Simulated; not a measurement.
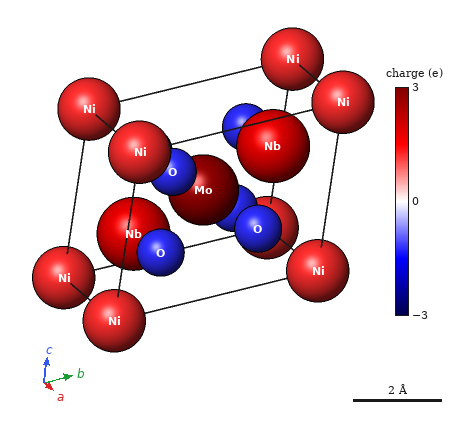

We look at a spheres-only model of the crystal slightly off an axis. The outline marks the simulation cell. The atoms of this Nb2NiMoO6 cell are coloured by their Bader charge.

The calculation used an electronic-structure code, DFT, PAW plane waves, r2SCAN, with a cutoff energy of 500 eV, 8×8×8 k-points, Fermi-Dirac smearing of 0.069 eV, no spin polarisation (a spin-restricted run, not always the ground state). The pressure of the cell is 66 GPa.

**Describe the charge distribution among the elements.**

Most positive: Mo; most negative: O. Charges: about Nb +1.7 e; Ni +1.2 e; Mo +2.7 e; O -1.2 e.

The geometry is that of a generated cell, made by putting these elements into a known structure type (the compound may or may not exist in this form), without relaxation. A calculation with the program used it as input.

At this level of theory the cell isn't at rest (compressed, at 66 GPa and forces up to 8.1 eV/Å), so its distances can differ from those at equilibrium, the more so the softer the solid.

The run behind this (10 atoms in its input) took 71 s (wall time) on one thread (processor not recorded). The program was a development build.
